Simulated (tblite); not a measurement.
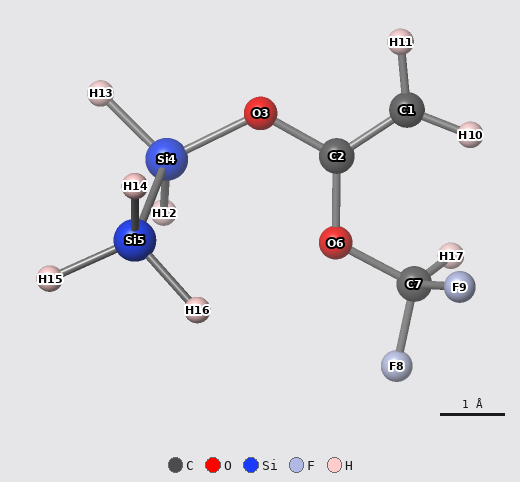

Fig. 1: The starting structure (ball-and-stick view, seen at a tilt; atoms are numbered from 1 in the order of the input).

**Geometry relaxation, with input and output: C$_{3}$H$_{8}$F$_{2}$O$_{2}$Si$_{2}$**

- system: C$_{3}$H$_{8}$F$_{2}$O$_{2}$Si$_{2}$
- method: GFN2-xTB geometry optimisation, gas phase (tblite 0.8.0)

It belongs to a series of runs on one base structure; here: SiH2 inserted into a O-Si bond.

**Input file**
```
{"job": {"kind": "relax", "xc": "GFN2-xTB", "basis": "xTB"}, "charge": 0, "multiplicity": 1}
C      0.930000     1.773900    -1.321000
C      0.468300     0.635300    -0.797300
O     -0.724600     0.156000    -1.296200
Si    -1.481400    -1.211500    -0.752100
Si    -2.372500    -0.914600     1.374000
O      1.104600    -0.084300     0.200800
C      2.417200     0.314800     0.579200
F      2.885000    -0.609800     1.464800
F      2.354600     1.482200     1.258500
H      1.822900     2.281100    -1.006600
H      0.341200     2.267400    -2.100200
H     -0.525600    -2.362700    -0.766200
H     -2.581200    -1.566400    -1.679600
H     -3.359900     0.197000     1.364500
H     -3.077900    -2.137000     1.821500
H     -1.321400    -0.592700     2.382000
H      3.113600     0.383400    -0.256700
```

The first line tells a small driver script what to run in tblite; the rest is the geometry in Å.

Machine: 1 CPU thread, shared host.

Launch command:
```bash
OMP_NUM_THREADS=1 python <driver script> task.json out
```

**What the program printed**
```
step      E/eV     max force
  0    -859.35028    2.123
  1    -859.51367    1.197
  2    -859.58487    0.895
  3    -859.63230    0.868
  4    -859.66544    0.460
  5    -859.68379    0.417
  6    -859.70520    0.358
  7    -859.72572    0.373
  8    -859.74231    0.295
  9    -859.75417    0.285
 10    -859.76239    0.256
 11    -859.76820    0.211
 12    -859.77233    0.175
 13    -859.77467    0.095
 14    -859.77624    0.091
 15    -859.77766    0.100
 16    -859.77909    0.106
 17    -859.78042    0.075
 18    -859.78153    0.076
 19    -859.78254    0.086
 20    -859.78359    0.098
 21    -859.78467    0.094
 22    -859.78565    0.086
 23    -859.78642    0.059
 24    -859.78705    0.075
 25    -859.78771    0.085
 26    -859.78854    0.102
 27    -859.78964    0.106
 28    -859.79108    0.100
 29    -859.79265    0.106
 30    -859.79390    0.081
 31    -859.79471    0.075
 32    -859.79542    0.063
 33    -859.79634    0.095
 34    -859.79756    0.123
 35    -859.79885    0.094
 36    -859.79978    0.071
 37    -859.80031    0.057
 38    -859.80062    0.056
 39    -859.80088    0.048
 40    -859.80107    0.029
 41    -859.80122    0.038
 42    -859.80140    0.038
 43    -859.80162    0.046
 44    -859.80187    0.040
 45    -859.80209    0.034
 46    -859.80228    0.035
 47    -859.80248    0.044
 48    -859.80270    0.039
 49    -859.80293    0.033
 50    -859.80315    0.032
 51    -859.80334    0.035
 52    -859.80349    0.032
 53    -859.80361    0.020
 54    -859.80371    0.023
 55    -859.80380    0.019
 56    -859.80387    0.027
 57    -859.80396    0.030
 58    -859.80407    0.027
 59    -859.80418    0.026
 60    -859.80429    0.027
 61    -859.80436    0.021
 62    -859.80442    0.020
 63    -859.80449    0.022
 64    -859.80459    0.033
 65    -859.80472    0.034
 66    -859.80486    0.027
 67    -859.80498    0.027
 68    -859.80511    0.024
 69    -859.80525    0.029
 70    -859.80538    0.025
 71    -859.80549    0.028
 72    -859.80561    0.031
 73    -859.80574    0.036
 74    -859.80586    0.032
 75    -859.80594    0.018
 76    -859.80599    0.017
 77    -859.80605    0.021
 78    -859.80613    0.027
 79    -859.80621    0.021
 80    -859.80627    0.016
 81    -859.80630    0.015
 82    -859.80634    0.016
 83    -859.80638    0.019
 84    -859.80644    0.021
 85    -859.80650    0.019
 86    -859.80657    0.020
 87    -859.80666    0.027
 88    -859.80679    0.042
 89    -859.80696    0.046
 90    -859.80714    0.032
 91    -859.80729    0.028
 92    -859.80741    0.027
 93    -859.80752    0.032
 94    -859.80762    0.028
 95    -859.80769    0.016
 96    -859.80776    0.021
 97    -859.80782    0.021
 98    -859.80791    0.024
 99    -859.80805    0.025
100    -859.80821    0.030
101    -859.80836    0.025
102    -859.80846    0.022
103    -859.80853    0.020
104    -859.80860    0.031
105    -859.80870    0.034
106    -859.80883    0.031
107    -859.80895    0.031
108    -859.80907    0.030
109    -859.80924    0.033
110    -859.80947    0.037
111    -859.80966    0.030
112    -859.80975    0.053
113    -859.80989    0.024
114    -859.81000    0.021
115    -859.81016    0.024
116    -859.81027    0.025
117    -859.81039    0.023
118    -859.81048    0.016
119    -859.81058    0.022
120    -859.81076    0.030
121    -859.81098    0.034
122    -859.81120    0.042
123    -859.81145    0.043
124    -859.81172    0.063
125    -859.81204    0.049
126    -859.81236    0.037
127    -859.81264    0.049
128    -859.81310    0.052
129    -859.81322    0.088
130    -859.81343    0.092
131    -859.81403    0.061
132    -859.81418    0.043
133    -859.81431    0.028
134    -859.81451    0.023
135    -859.81463    0.025
136    -859.81481    0.035
137    -859.81496    0.042
138    -859.81513    0.040
139    -859.81527    0.034
140    -859.81538    0.028
141    -859.81552    0.036
142    -859.81580    0.065
143    -859.81631    0.081
144    -859.81698    0.100
145    -859.81759    0.082
146    -859.81796    0.057
147    -859.81837    0.039
148    -859.81856    0.031
149    -859.81886    0.033
150    -859.81906    0.038
151    -859.81934    0.035
152    -859.81964    0.038
153    -859.81989    0.034
154    -859.82008    0.037
155    -859.82022    0.027
156    -859.82033    0.029
157    -859.82048    0.028
158    -859.82061    0.025
159    -859.82074    0.028
160    -859.82087    0.027
161    -859.82101    0.031
162    -859.82115    0.031
163    -859.82126    0.028
164    -859.82133    0.023
165    -859.82138    0.018
166    -859.82142    0.016
167    -859.82144    0.009
```

**Trajectory as extended XYZ (Å, eV, eV/Å), 6 of the 168 frames kept, from step=0 to step=167**
```
17
Properties=species:S:1:pos:R:3:forces:R:3 step=0 energy=-859.35028
C     0.9300    1.7739   -1.3210   -0.4140   0.0220  -0.2710
C     0.4683    0.6353   -0.7973   -0.8860   0.7560  -1.2110
O    -0.7246    0.1560   -1.2962    1.7170  -0.1230   1.0930
Si   -1.4814   -1.2115   -0.7521   -0.2170  -0.8680   0.6210
Si   -2.3725   -0.9146    1.3740    0.2070   0.1910   0.0470
O     1.1046   -0.0843    0.2008    1.0780   0.0430   0.2420
C     2.4172    0.3148    0.5792   -1.8590  -0.7800   0.6640
F     2.8850   -0.6098    1.4648   -0.4900   0.6290  -0.7700
F     2.3546    1.4822    1.2585    0.2150  -0.3400  -0.2880
H     1.8229    2.2811   -1.0066   -0.0610  -0.1160   0.0250
H     0.3412    2.2674   -2.1002    0.3520  -0.3610   0.4760
H    -0.5256   -2.3627   -0.7662   -0.1900   0.4210  -0.1630
H    -2.5812   -1.5664   -1.6796    0.4920   0.4230  -0.1310
H    -3.3599    0.1970    1.3645    0.1870  -0.2340   0.1360
H    -3.0779   -2.1370    1.8215    0.1350   0.2640  -0.0600
H    -1.3214   -0.5927    2.3820   -0.3910  -0.0740  -0.2090
H     3.1136    0.3834   -0.2567    0.1250   0.1460  -0.2000
17
Properties=species:S:1:pos:R:3:forces:R:3 step=33 energy=-859.79634
C     0.9015    1.8030   -1.3788    0.0210  -0.0040   0.0340
C     0.4218    0.6825   -0.8583   -0.0300   0.0100  -0.0340
O    -0.6468    0.0661   -1.3060   -0.0330  -0.0240  -0.0070
Si   -1.3978   -1.2746   -0.6706    0.0080  -0.0250  -0.0090
Si   -2.2895   -0.8838    1.4201    0.0220  -0.0100   0.0080
O     0.9804   -0.0011    0.2283   -0.0060   0.0770  -0.0550
C     2.2519    0.2711    0.5801    0.0140  -0.0130   0.0180
F     2.6951   -0.7432    1.3338    0.0260  -0.0480   0.0280
F     2.3383    1.3757    1.3618   -0.0120   0.0140  -0.0170
H     1.7517    2.3113   -0.9702    0.0060   0.0280  -0.0340
H     0.4013    2.2441   -2.2207    0.0380  -0.0310   0.0700
H    -0.4510   -2.3947   -0.7312    0.0210   0.0040  -0.0200
H    -2.3359   -1.4038   -1.7847   -0.0150  -0.0200  -0.0060
H    -3.2645    0.2178    1.4044    0.0250  -0.0310   0.0360
H    -2.9948   -2.0934    1.8591   -0.0390   0.0260  -0.0060
H    -1.3157   -0.5769    2.4723    0.0060   0.0410  -0.0230
H     2.9470    0.4119   -0.2704   -0.0530   0.0060   0.0160
17
Properties=species:S:1:pos:R:3:forces:R:3 step=67 energy=-859.80498
C     0.8868    1.8109   -1.3786    0.0130  -0.0080  -0.0070
C     0.3782    0.6984   -0.8699    0.0110  -0.0060  -0.0080
O    -0.6761    0.0742   -1.3415   -0.0010   0.0030  -0.0010
Si   -1.3713   -1.2959   -0.6924    0.0050   0.0020  -0.0060
Si   -2.2077   -0.8704    1.4150    0.0000   0.0060  -0.0010
O     0.8978    0.0272    0.2440   -0.0140   0.0110   0.0090
C     2.1742    0.2508    0.6097    0.0010  -0.0150  -0.0120
F     2.5851   -0.7937    1.3430    0.0010  -0.0080   0.0150
F     2.2920    1.3360    1.4133   -0.0120   0.0000  -0.0160
H     1.7333    2.3125   -0.9541   -0.0090   0.0080   0.0180
H     0.4230    2.2528   -2.2382   -0.0070  -0.0100  -0.0010
H    -0.3769   -2.3729   -0.7767    0.0060  -0.0080  -0.0060
H    -2.3226   -1.4728   -1.7881   -0.0140   0.0000  -0.0080
H    -3.1428    0.2643    1.4091    0.0030  -0.0020   0.0180
H    -2.9609   -2.0364    1.8906    0.0080   0.0130   0.0030
H    -1.1895   -0.5592    2.4225   -0.0100  -0.0090   0.0000
H     2.8704    0.3863   -0.2385    0.0180   0.0200   0.0020
17
Properties=species:S:1:pos:R:3:forces:R:3 step=100 energy=-859.80821
C     0.8836    1.7864   -1.3857    0.0070   0.0040  -0.0140
C     0.3795    0.6625   -0.8989    0.0070  -0.0010  -0.0090
O    -0.6549    0.0283   -1.4004   -0.0080   0.0080   0.0070
Si   -1.3992   -1.3096   -0.7395    0.0020  -0.0270  -0.0120
Si   -2.1209   -0.8655    1.4084    0.0110  -0.0040  -0.0130
O     0.8799   -0.0066    0.2243    0.0000  -0.0160  -0.0020
C     2.1239    0.2777    0.6546    0.0010  -0.0090   0.0010
F     2.5312   -0.7293    1.4394   -0.0060  -0.0050   0.0150
F     2.1501    1.3888    1.4302    0.0050   0.0030   0.0140
H     1.7060    2.3015   -0.9317    0.0010   0.0080  -0.0040
H     0.4352    2.2250   -2.2546   -0.0080   0.0040  -0.0120
H    -0.4586   -2.4334   -0.8632   -0.0090   0.0230  -0.0010
H    -2.3906   -1.4302   -1.8095    0.0130   0.0050   0.0260
H    -2.9482    0.3471    1.4756   -0.0070   0.0100   0.0020
H    -2.9491   -1.9725    1.8959   -0.0200  -0.0100  -0.0030
H    -1.0396   -0.6783    2.3780    0.0070  -0.0020   0.0150
H     2.8648    0.4201   -0.1539    0.0030   0.0110  -0.0090
17
Properties=species:S:1:pos:R:3:forces:R:3 step=134 energy=-859.81451
C     0.9182    1.7195   -1.4976   -0.0070   0.0020  -0.0010
C     0.3783    0.6239   -0.9852   -0.0020  -0.0020   0.0040
O    -0.6752    0.0133   -1.4750    0.0000  -0.0080   0.0140
Si   -1.4280   -1.3106   -0.7891    0.0060   0.0150   0.0170
Si   -1.9214   -0.9177    1.4346   -0.0070   0.0000  -0.0210
O     0.8424   -0.0454    0.1547   -0.0040   0.0210  -0.0070
C     1.9681    0.3699    0.7659    0.0140   0.0050   0.0100
F     2.3540   -0.5946    1.6120    0.0010  -0.0080   0.0090
F     1.7501    1.4705    1.5263    0.0120   0.0070  -0.0080
H     1.7591    2.2213   -1.0634   -0.0080   0.0100   0.0010
H     0.4820    2.1479   -2.3782   -0.0010  -0.0060   0.0000
H    -0.5424   -2.4568   -1.0333    0.0010  -0.0120  -0.0030
H    -2.5131   -1.3476   -1.7679    0.0000  -0.0040   0.0010
H    -2.2943    0.4820    1.6805    0.0070   0.0150  -0.0010
H    -3.0678   -1.7371    1.8436   -0.0060  -0.0060   0.0010
H    -0.8253   -1.2246    2.3573    0.0000  -0.0150  -0.0130
H     2.8083    0.5981    0.0838   -0.0050  -0.0140  -0.0010
17
Properties=species:S:1:pos:R:3:forces:R:3 step=167 energy=-859.82144
C     0.9050    1.7196   -1.5041   -0.0020   0.0000   0.0020
C     0.3556    0.6413   -0.9654    0.0000  -0.0040   0.0000
O    -0.6696   -0.0024   -1.4731   -0.0010  -0.0010   0.0070
Si   -1.4239   -1.3293   -0.7982    0.0040  -0.0050  -0.0060
Si   -1.8983   -0.9535    1.4290    0.0010   0.0030  -0.0010
O     0.7822    0.0338    0.2228   -0.0030  -0.0010   0.0000
C     1.9482    0.4102    0.7820    0.0020   0.0010  -0.0010
F     2.2911   -0.5209    1.6826   -0.0020   0.0020  -0.0030
F     1.8292    1.5712    1.4710    0.0010  -0.0040  -0.0030
H     1.7161    2.2548   -1.0529   -0.0040   0.0010  -0.0020
H     0.5015    2.1005   -2.4214    0.0050   0.0030   0.0010
H    -0.5365   -2.4737   -1.0549   -0.0040   0.0060   0.0010
H    -2.5096   -1.3627   -1.7758    0.0030  -0.0020  -0.0040
H    -2.0199    0.4752    1.7458   -0.0040   0.0040  -0.0010
H    -3.1759   -1.5798    1.7893   -0.0060   0.0000   0.0040
H    -0.8827   -1.5061    2.3284    0.0060  -0.0050   0.0050
H     2.7805    0.5340    0.0640    0.0050   0.0010   0.0010
```

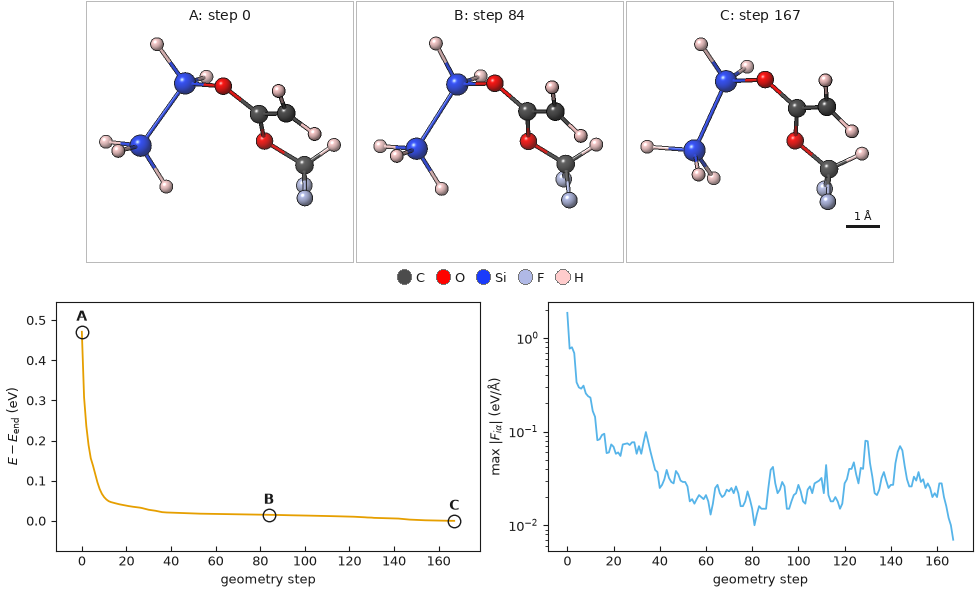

Fig. 2: Frames of the relaxation (ball-and-stick view, seen at a tilt) above the curves, on which the letters mark them (steps are counted from 0).

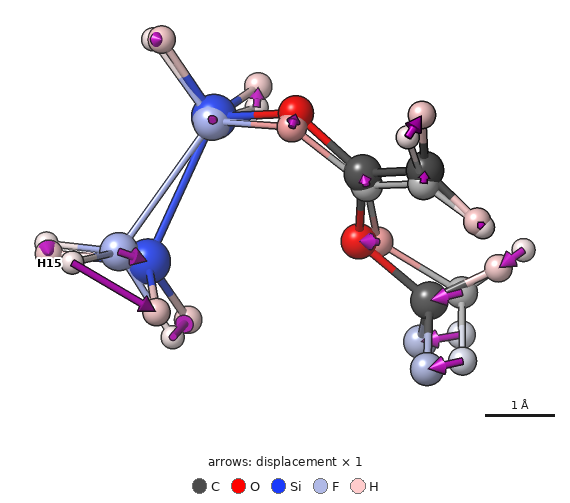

Fig. 3: Start (faint) and end (solid) with the displacements as pink arrows, at true length (ball-and-stick view, seen at a tilt). The two geometries are laid on each other by the best rigid fit. The atom that moves furthest after the best rigid fit is H14 (1.44 Å). Largest moves by element: H 1.44 Å, F 0.63 Å, C 0.51 Å, Si 0.48 Å, O 0.34 Å. Among the contacts that change: O6–C7 1.423 → 1.347 Å, C2–O3 1.379 → 1.313 Å, Si5–H16 1.491 → 1.465 Å, Si4–H12 1.496 → 1.471 Å. Among the angles that change: O3–Si4–H13 109.4° → 94.8°, Si5–Si4–H13 108.6° → 119.8°, O3–C2–O6 118.5° → 110.7°. After 167 geometry steps the energy has fallen by 0.471 eV. Largest force component: 1.9 eV/Å at the start, 0.007 eV/Å at the end. (Atoms are counted from 1 in the order of the input.)

**Summary**

```json
{"quantity": "outcome", "value": "converged"}
{"quantity": "total energy", "value": "−859.8214 eV"}
{"quantity": "wall time", "value": "2.4 s"}
{"quantity": "peak memory", "value": "0.18 GiB"}
```

Hardware used: one thread of Arm Neoverse N1. The machine was shared with other jobs.
